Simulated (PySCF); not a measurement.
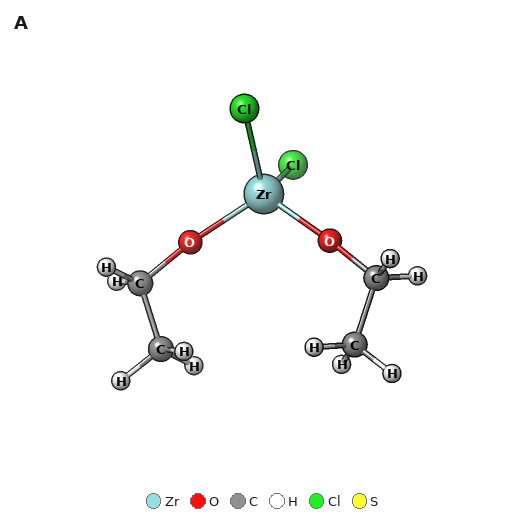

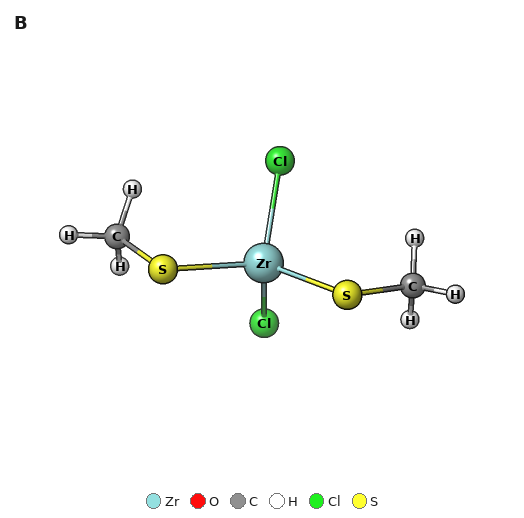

Two related species, optimised with PBE0-D3(BJ)/def2-SVP; properties computed with PySCF 2.14.0. Both: charge 0, singlet.

**What are A and B?**

A is Zr(OEt)2Cl2, B is Zr(SMe)2Cl2.

Compare them. With ωB97X-D/def2-SVPD, core potentials on Zr: dipole moment (D), HOMO–LUMO gap (eV), HOMO energy (Kohn–Sham orbital) (eV), lowest vertical singlet excitation (eV), mean static polarisability (bohr³). With PBE0-D3(BJ)/def2-SVP: mean Zr–Cl length (Å).

```
                               quantity       A      B
                      dipole moment (D)    4.60   0.58
                     HOMO–LUMO gap (eV)   11.04   8.24
   HOMO energy (Kohn–Sham orbital) (eV)  −10.46  −9.43
lowest vertical singlet excitation (eV)    6.31   3.51
     mean static polarisability (bohr³)   127.4  139.5
                  mean Zr–Cl length (Å)   2.369  2.342
```

Each is one conformer, and no frequency run is at hand to confirm it as a minimum.

Wall times with 13 to 19 atoms in the input: TDDFT wB97X-D/def2-SVPD (2 runs), 2.3 to 12 min each; PBE0-D3(BJ)/def2-SVP geometry optimisation (2 runs), 10 to 20 min each. They ran on one thread of Arm Neoverse V2 or Intel Xeon at 2.5 GHz. The times give a sense of scale, and aren't a controlled comparison. The hosts were shared with other jobs.
